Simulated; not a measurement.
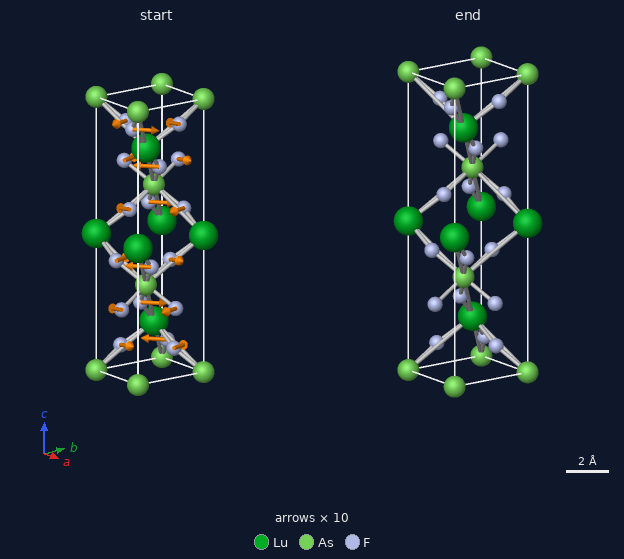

The structure of crystalline LuAsF₆ (built on the MgTiF6-148 type type) before (left) and after (right) a relaxation, at one scale. The orange arrows give the displacements (the part carried along by the change of the cell is left out), 10 times their true length.

Style: ball-and-stick. Shown: the conventional cell (3 times the calculation's cell), slightly off an axis. Lengths and directions refer to the drawn axes.

All numbers below come from an electronic-structure code, DFT, PBEsol, plane waves, PAW.

Input file:
```yaml
crystal:
  lattice:
    - [2.59468607, 1.4980427, 4.42134335]
    - [-2.59468607, 1.4980427, 4.42134335]
    - [0.0, -2.9960854, 4.42134335]
  atoms:
    - { symbol: Lu, position: [0.5, 0.5, 0.5] }
    - { symbol: As, position: [0.0, 0.0, 0.0] }
    - { symbol: F, position: [0.67161765, 0.84245558, 0.24224433] }
    - { symbol: F, position: [0.84245558, 0.24224433, 0.67161765] }
    - { symbol: F, position: [0.75775567, 0.32838235, 0.15754442] }
    - { symbol: F, position: [0.15754442, 0.75775567, 0.32838235] }
    - { symbol: F, position: [0.32838235, 0.15754442, 0.75775567] }
    - { symbol: F, position: [0.24224433, 0.67161765, 0.84245558] }
kpoints:
  mp_grid: { grid: [6, 6, 6] }
hamiltonian:
  xc: pbesol
scf:
  occupations: { method: fermi_dirac, width: 0.03 }
relax:
  f_tol: 0.01
  cell: {}
  max_steps: 120
```

Run as
```bash
dft run input.yaml --threads 4 --pin off --max-ram 4608MiB --backend cpu --events-out ev --progress --plain --runs-dir out
```

Summarise the run.

The energy falls by 3.412 eV per cell of the calculation in 19 accepted moves (26 points after the start). Largest force component: 1.6 eV/Å at the start, 0.00047 eV/Å at the end. Pressure: 43.98 GPa at the start and 0.00 GPa at the end. The line search rejected the trial step at point 19 of the run, counted from 0. The SCF was repeated 6 times at an unchanged geometry on a basis and grid sized afresh for the cell, which shifted the energy by 0.157 eV per cell of the calculation at most. The largest moves relative to the cell, 0.13 Å, are those of F3, F4, F5, F6, F7 and F8. F8 goes roughly along [−1 −1 0]. As and Lu stay in place. The drawn cell changes as follows: a = b 5.189 → 5.772 Å (+11.2 %), c 13.264 → 14.479 Å (+9.2 %); the volume changes by +35.0 %. Near-neighbour distances that change, for instance: Lu1–As2 3.723 → 4.114 Å, As2–F3 1.863 → 2.048 Å, Lu1–F3 1.965 → 2.130 Å. Among the angles between lasting bonds that change: Lu1–F4–As2 153.2° → 159.9°. The space group stays R-3 (No. 148).

Time and hardware: the PBEsol relaxation behind this (8 atoms in its input) needed 2 min (wall time) on 4 threads of Arm Neoverse V2, with a peak memory of 0.63 GiB. The host was shared, so the time is rough. The program was a development build.
